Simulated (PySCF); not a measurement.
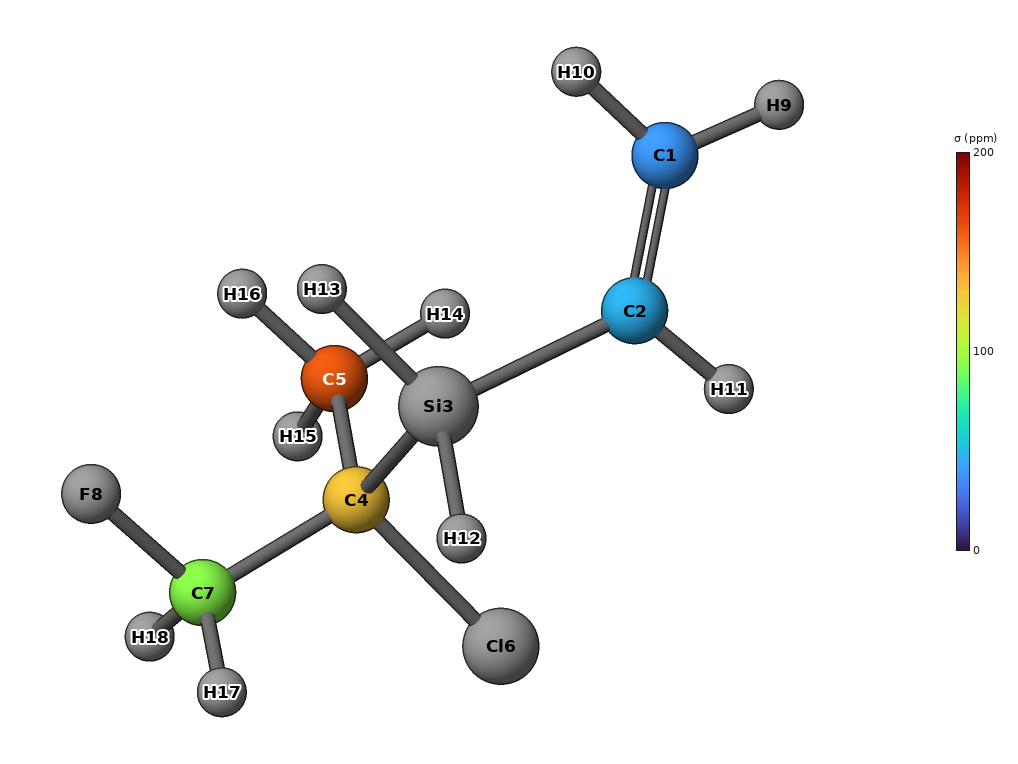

Atoms are coloured by their isotropic NMR shieldings (C only, the others grey). The computed structure is the end point of a GFN2-xTB optimisation. No frequency run is at hand to confirm it as a minimum. Method: GIAO PBE0/pcSseg-1 NMR shielding, non-relativistic, gas phase (PySCF 2.14.0).

Give the isotropic NMR shieldings of the C atoms atom by atom.

```tsv
atom	σ (ppm)
C1	40.5
C2	47.8
C4	129.3
C5	159.6
C7	93.9
```

The geometry is semi-empirical. Around Si such bond lengths and angles can be off by a tenth of an ångström or more and by several degrees, and values that hang on the shape move with them.

The PBE0/pcSseg-1 NMR shielding run behind this (18 atoms in its input) needed 33 s on one thread of Arm Neoverse V1, with a peak memory of 0.92 GiB. The host was shared with other jobs.
